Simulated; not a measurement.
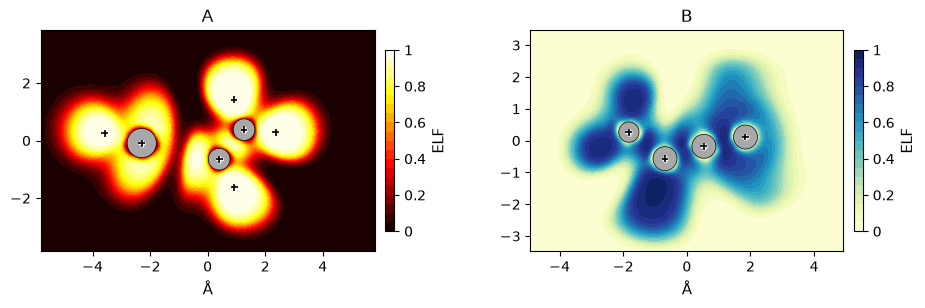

The electron localisation function of 2 systems, each on a plane through atoms (crosses mark nuclei in the plane; grey discs cover the cores).

All numbers below come from an electronic-structure code, RKS PBE0-D4/def2-TZVPPD.

System 1: C3H4N (charge −1), the plane of atoms C2, C3 and N4. Geometry: PBE0-D4/def2-TZVPD; the highest occupied orbital lies above zero, a sign that basis and functional describe the outermost electron poorly.

```xyz
8

C    -0.6089    1.2789    0.0380
C    -0.0939    0.0876    0.3725
C     0.4578   -0.9990    0.7684
N     0.1695   -2.2975    0.3013
H    -1.4957    1.6891    0.5256
H    -0.1525    1.9200   -0.7189
H     0.9470   -2.9300    0.3997
H    -0.1915   -2.3457   -0.6523
```

System 2: C2H4Cl (charge −1), the molecular plane. Geometry: PBE0-D4/def2-TZVPD; at this geometry the atoms fall into two loosely joined parts; the highest occupied orbital lies above zero, a sign that basis and functional describe the outermost electron poorly.

```xyz
7

C    -0.5741    0.3951   -0.1831
C     0.5105   -0.3890   -0.2701
Cl    2.5229   -0.0418    1.5691
H     3.4616    0.1798    2.4941
H    -1.4541    0.3589   -0.8529
H    -0.6638    1.1624    0.5971
H     0.4294   -1.1051   -1.1154
```

Match each panel to its system.

Answer. Panel A is system 2, C2H4Cl: the plane holds C, Cl and H. C–C (1.34 Å): the ELF peaks at about 0.90 between the atoms; a multiple bond. Panel B is system 1, C3H4N: the plane holds C and N. C–C (1.28 Å): the ELF peaks at about 0.90 between the atoms: a short, multiple covalent bond.

Timing: of two timed runs behind this (PBE0-D4/def2-TZVPPD; inputs of 7 to 8 atoms), the shorter needed 2.3 s of wall time and the longer 3.5 s, on 2 threads of Arm Neoverse V2. Launch command: `dft run in.yaml --threads 2 --pin off --events-out ev --progress --plain --max-ram 4352MiB`. The hosts were shared, and the program was a development build.
